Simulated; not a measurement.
# CH$_{6}$Cl$_{2}$Si: what the fields show

Input file:

```
crystal:
  periodic: [false, false, false]
  atoms:
    - {symbol: Si, position_ang: [-0.584181, 0.590613, -0.410026]}
    - {symbol: C, position_ang: [0.968775, -0.608525, 0.364118]}
    - {symbol: Cl, position_ang: [-1.655379, -0.190002, -1.994250]}
    - {symbol: Cl, position_ang: [-1.216470, 2.162961, 0.770725]}
    - {symbol: H, position_ang: [0.451464, 1.312367, -1.188585]}
    - {symbol: H, position_ang: [-0.399144, -0.637924, 0.605799]}
    - {symbol: H, position_ang: [-1.479366, -0.389243, 0.566121]}
    - {symbol: H, position_ang: [0.945704, -1.444171, 1.077689]}
    - {symbol: H, position_ang: [1.591561, 0.180941, 0.785870]}
    - {symbol: H, position_ang: [1.376937, -0.976917, -0.577460]}
basis:
  gaussian: {orbitals: def2-TZVPP}
hamiltonian: {xc: pbe0, dispersion: d4}
output: {orbitals: {seedname: orbitals}}
```

Command:

```sh
dft run in.yaml --threads 4 --pin off --events-out ev --progress --plain --max-ram 9574MiB
```

A transition-state structure; geometry: PBE0-D4/def2-TZVP.

Method: RKS PBE0-D4/def2-TZVPP.

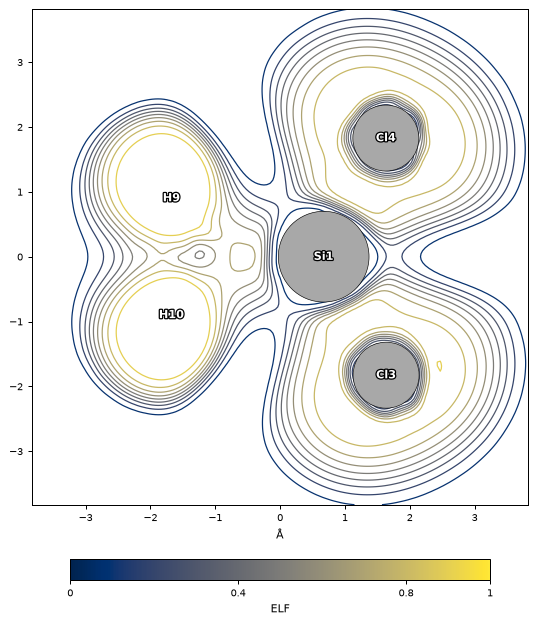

Figure 1. Electron localisation function on the plane of atoms Cl3, Si1 and Cl4. Grey discs cover the atomic cores.

Q: Interpret the plot.

A: The section cuts through Si, Cl and H sites.
Si–Cl (2.07 Å): the ELF peaks at about 0.85 between the atoms (a polar covalent bond).
The ELF also peaks beside Cl3 and Cl4, away from the bonds: lone-pair regions.

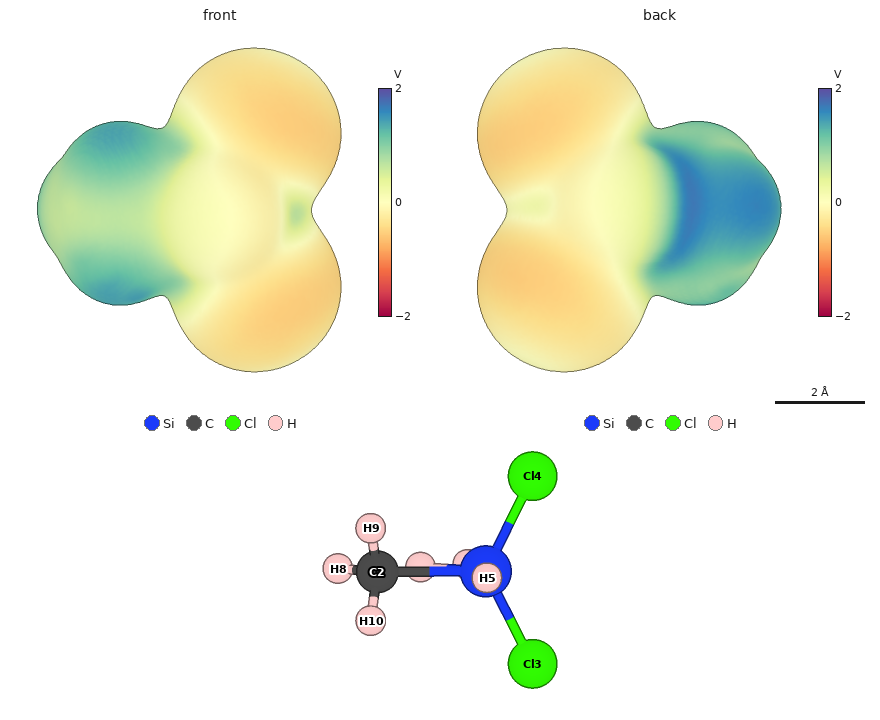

Figure 2. The electrostatic potential painted on the density surface at 0.002 e/bohr³, seen from the front and from behind; the colour scale runs from red (negative) to blue (positive). The bare structure is drawn below in the same view.

Q: Where is the surface potential most negative and most positive?

A: The most negative region (about −0.5 V, or −12 kcal/mol for a unit charge) lies over Cl3 and Cl4, the most positive (about +1.7 V, or +39 kcal/mol for a unit charge) over H6 and H8.

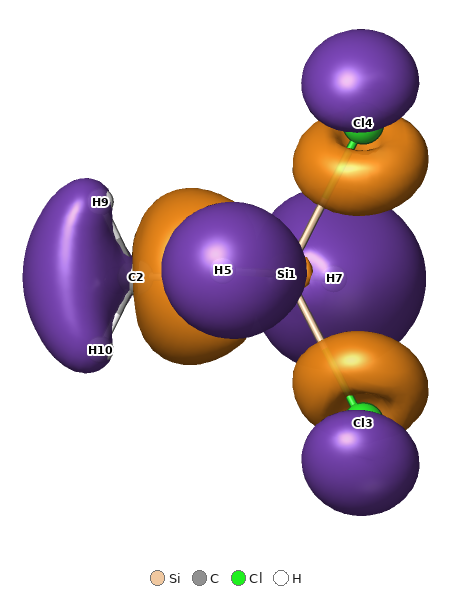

Figure 3. One frontier orbital at ±0.1 Å⁻³ᐟ² (orange and purple are the two phases), seen at a tilt.

Q: Which orbital is it: HOMO or LUMO?

A: The HOMO, at −7.61 eV. It lies mainly on H7 (about 25 %), C2 (about 20 %), Si1 (about 15 %), Cl3 (about 10 %), Cl4 (about 10 %) and H5 (about 5 %).

Cost: the PBE0-D4/def2-TZVPP run behind this (10 atoms in its input) took 1.2 s on 4 threads of AMD EPYC 9R45. The host was shared with other jobs. The program was a development build.
